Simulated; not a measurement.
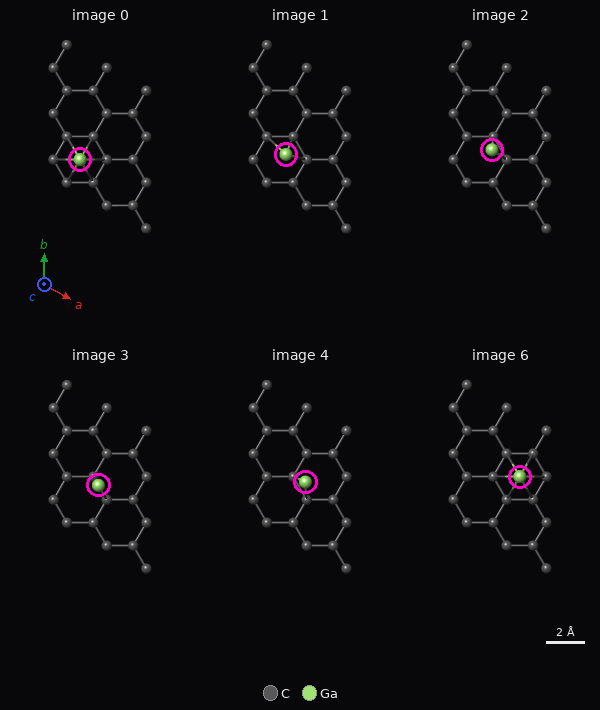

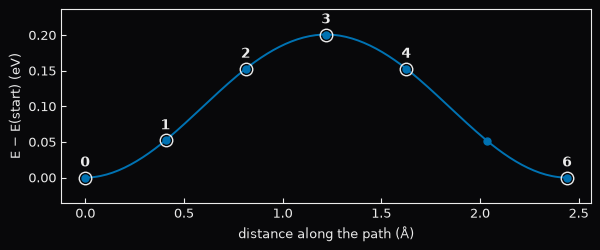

NEB run on Ga on graphene monolayer (19 atoms in the cell). Images are numbered from 0 (start) to 6 (end). Style: ball-and-stick. Shown: the simulation cell, with the vacuum cut short (origin moved), along the c axis. The moving atom is ringed, with any periodic copies. Bonds to atoms that aren't drawn are left out.

Method: DFT LDA, scalar-relativistic, plane waves, PAW. Set-up: plane-wave cutoff 420 eV; k-point mesh 2 × 2 × 1; Gaussian smearing 0.02 eV; spin collinear; 5 movable images; climbing image; force threshold 0.05 eV/Å; iteration limit 80; starting path by image-dependent pair potential.

Q: What happens along the path, and what is the barrier?

A: The two ends have the same energy, and the highest point, image 3, lies 0.201 eV above the start. The adsorbate starts on a hollow site and hops by a lattice vector of the surface; other mechanisms, such as exchange with a surface atom, weren't searched. The Ga atom travels furthest, 2.47 Å from end to end, on a path that bends up to 0.18 Å away from the straight line. At the highest image its nearest neighbour (C) is 2.27 Å away, against 2.53 Å at the start, and the surrounding atoms stand up to 0.05 Å off the mean of their end positions. The band converged in 4 iterations. The largest component of the band force went from 1.1 to 0.035 eV/Å. The climbing image converged on the top of the path. A check of its curvatures didn't confirm a first-order saddle.

Limits of the set-up: the k-point mesh may be coarse for a cell with partly filled bands; the periodic images lie only 7.4 Å apart, so the values are limited by the cell's size.

Cost: the LDA path search behind this (19 atoms in its input) took 1.9 min (wall time) on 2 threads of Intel Xeon Platinum 8581C (Emerald Rapids), with a peak memory of 1.8 GiB. The command was `dft run input.yaml --threads 2 --pin off --max-ram 5120MiB --backend cpu --events-out ev --progress --plain --runs-dir out`. The host was shared, and the program was a development build.
